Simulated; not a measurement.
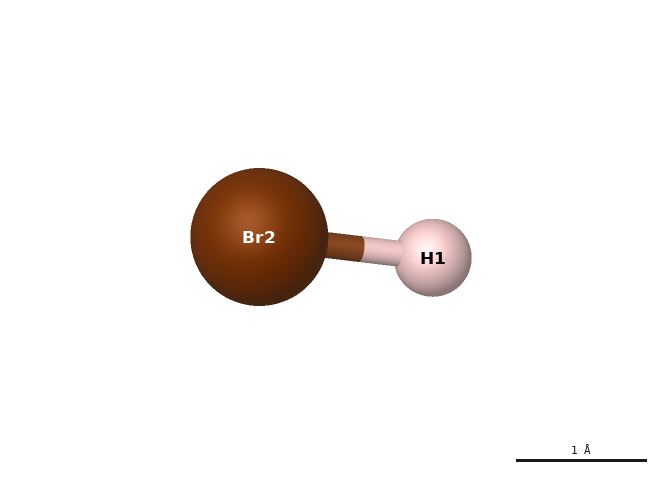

Atoms carry their numbers in the input. The geometry was computed by an optimisation with PBE0-D4/def2-TZVP.

Give the bond lengths.

```json
{"bond": "H1–Br2", "length (Å)": "1.421"}
```

The PBE0-D4/def2-TZVP relaxation behind this (2 atoms in its input) took 2.7 s on 4 threads of Intel Xeon at 2.5 GHz. The host was shared with other jobs. The program was a development build.
